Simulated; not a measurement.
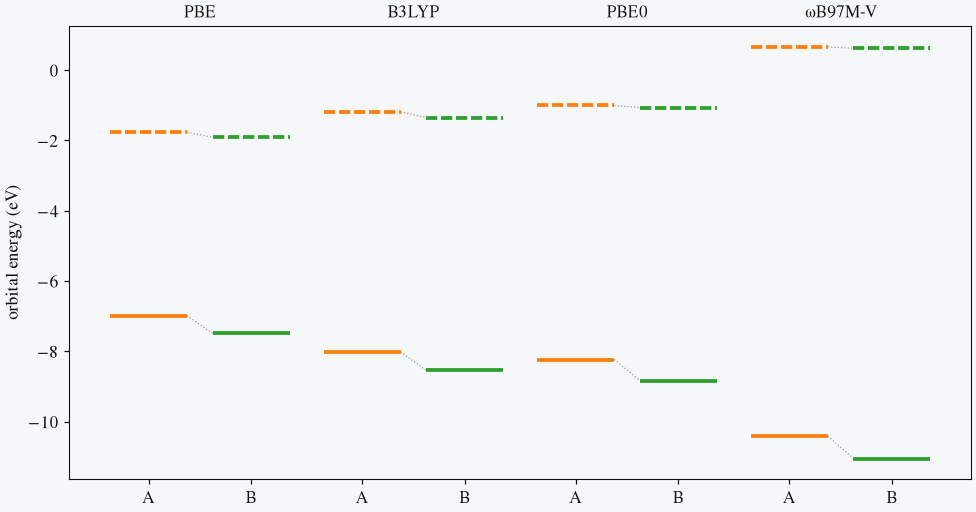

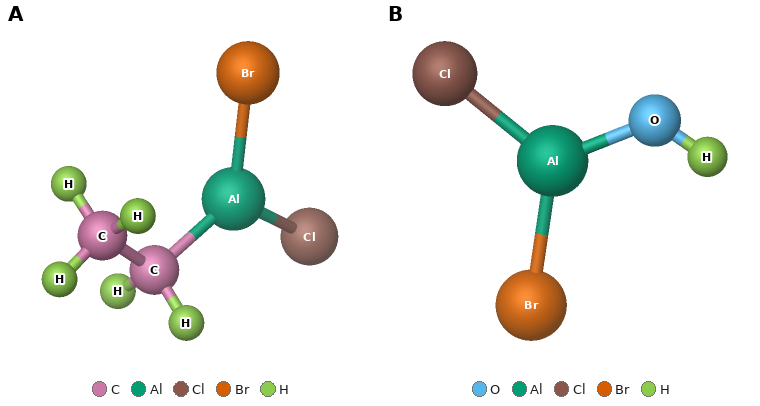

One change: A, C₂H₅AlBrCl (SMILES C[CH2][Al]([Cl])[Br]), becomes B, AlHOBrCl (SMILES [OH][Al]([Cl])[Br]). C₂H₅ on Al is replaced by OH. HOMO (solid) and LUMO (dashed) computed in def2-TZVPP at PBE0-D4/def2-TZVP geometries, both minima by their frequencies, gas phase. Empty levels above zero depend strongly on the basis.

What does the change do to HOMO and LUMO?

Answer. PBE: the HOMO falls by 0.51 eV, the LUMO falls by 0.15 eV, and the separation goes from 5.22 to 5.58 eV. B3LYP: the HOMO falls by 0.52 eV, the LUMO falls by 0.16 eV, and the separation goes from 6.83 to 7.19 eV. PBE0: the HOMO falls by 0.60 eV, the LUMO falls by 0.06 eV, and the separation goes from 7.23 to 7.77 eV. ωB97M-V: the HOMO falls by 0.64 eV, the LUMO falls by 0.04 eV, and the separation goes from 11.07 to 11.67 eV.

Do the functionals agree on the effect?

Answer. They agree on the direction for both levels; the HOMO shift lies between −0.64 and −0.51 eV and the LUMO shift between −0.16 and −0.04 eV, while the separations themselves differ by up to 6.1 eV between functionals.

Known limits of this run: one conformer of each flexible molecule.
